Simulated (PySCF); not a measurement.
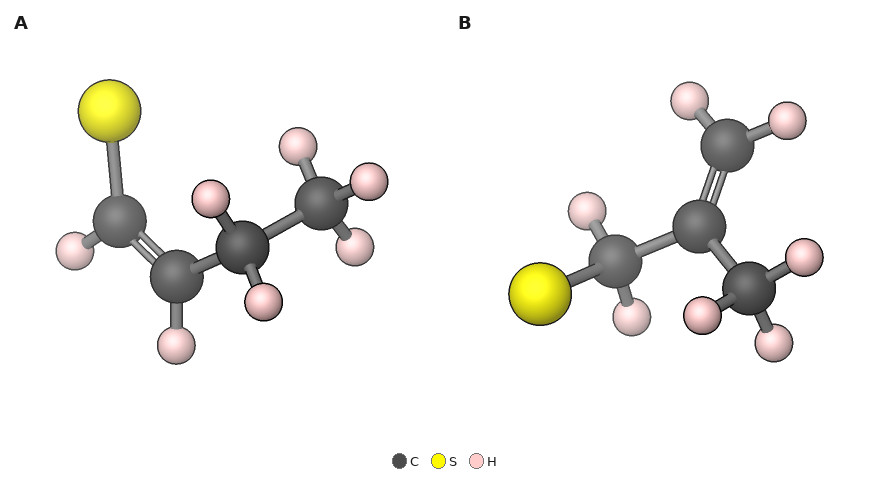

Atoms fade into the background with distance from the viewer. Charge −1, singlet. The geometry was computed by an optimisation with PBE0-D3(BJ)/def2-SVP. No frequency run is at hand to confirm it as a minimum.

**Can A be turned into B by a rotation alone?**

No. They are constitutional isomers of C4H7S (charge −1): A is CC/C=C\[S-], B is C=C(C)C[S-]

Cost: of two timed runs behind this (PBE0-D3(BJ)/def2-SVP geometry optimisation; inputs of 12 atoms), the shorter needed 22 s of wall time and the longer 80 s, on one thread (processor not recorded).
